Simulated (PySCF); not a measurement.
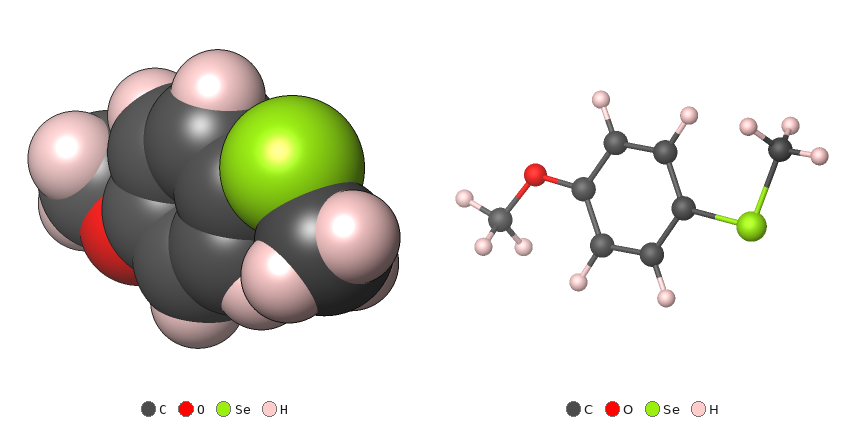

Two views of one molecule.

Computed geometry: GFN2-xTB optimisation. No frequency run is at hand to confirm it as a minimum.

Identify the structure.

It has 20 atoms: 8 carbon, 10 hydrogen, 1 oxygen and 1 selenium (C8H10OSe). SMILES: `COc1ccc([Se]C)cc1`. Independent rings (smallest set): 1 of 6 members, 1 of them aromatic. Among its groups: ether. Coordination: 2 C tetrahedral; 1 O bent; 6 C trigonal planar; 1 Se bent.

More results for the same structure follow; atom numbers are the same in all pictures, views and colours differ.

### Quadrupole coupling

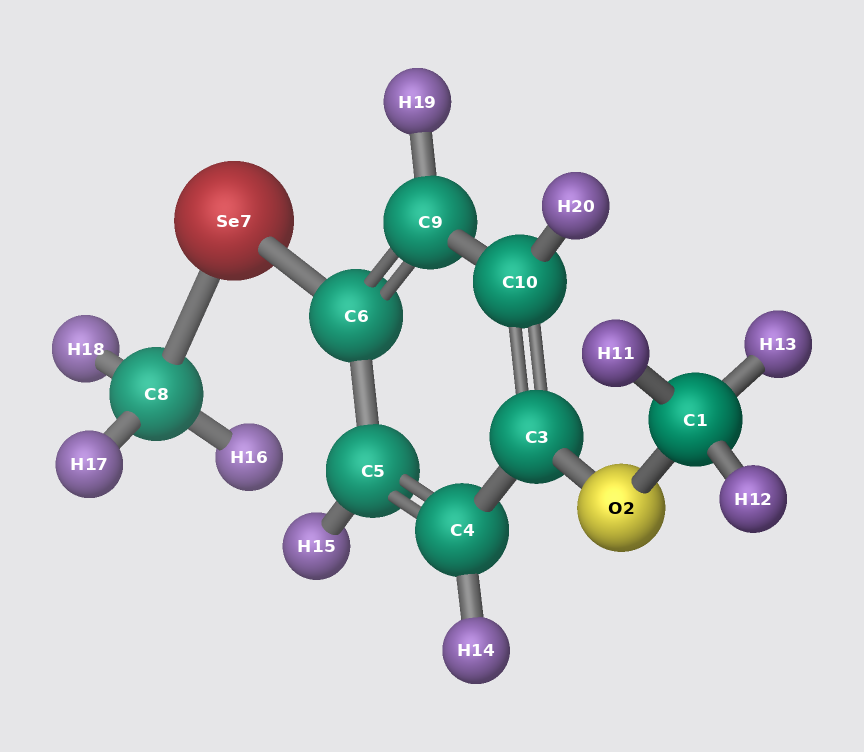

No frequency run is at hand to confirm it as a minimum. Electric field gradients from the ground-state density, PBE0/pcSseg-1 (PySCF 2.14.0), non-relativistic apart from any core potentials.

Give the largest field-gradient component, the quadrupole coupling constant and the asymmetry for 17O at O2 (Q = −25.6 mb), 2H at H11 (Q = 2.86 mb), 2H at H12 (Q = 2.86 mb).

```tsv
atom	V_zz (a.u.)	e²qQ/h (MHz)	η
O2	1.943	−11.69	0.72
H11	0.291	0.195	0.07
H12	0.304	0.205	0.07
```

### Electronic properties

No frequency run is at hand to confirm it as a minimum. Properties computed with PBE0/pcSseg-1, gas phase (PySCF 2.14.0).

Predict the main results.

- dipole moment: 0.90 D
- HOMO energy (Kohn–Sham orbital): −5.57 eV
- LUMO energy (Kohn–Sham orbital): −0.30 eV
- HOMO–LUMO gap: 5.27 eV

### Ring current

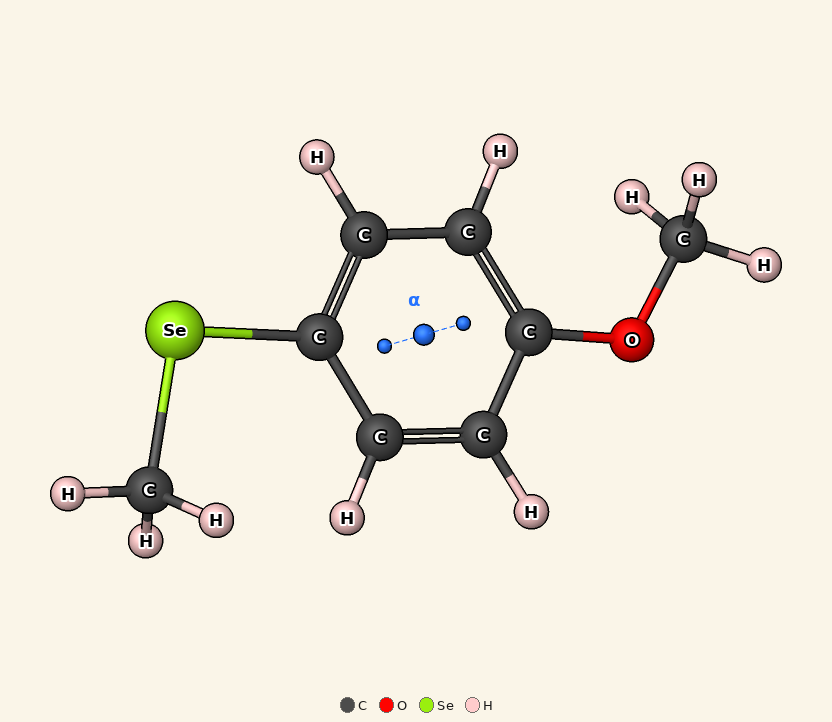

The small points mark where nucleus-independent chemical shifts (NICS) were computed: at the centre of each lettered ring and 1 Å above and below it. No frequency run is at hand to confirm it as a minimum. Level of theory: GIAO PBE0/pcSseg-1 NMR shielding, non-relativistic, gas phase (PySCF 2.14.0).

Give NICS(0), NICS(1) and the out-of-plane component NICS(1)zz for each ring (means of the two sides).

| ring | members | NICS(0) | NICS(1) | NICS(1)zz |
| --- | --- | --- | --- | --- |
| α | C6 | −8.8 | −10.6 | −25.2 |

Values in ppm.

> What do the values say about the ring currents?

Ring α: diatropic, as in an aromatic ring. NICS is one index among several.

The geometry is semi-empirical. Around Se such bond lengths and angles can be off by a tenth of an ångström or more and by several degrees, and values that hang on the shape move with them.

Cost: the PBE0/pcSseg-1 NMR shielding run behind this (20 atoms in its input) took 61 s of wall time on one thread (processor not recorded).
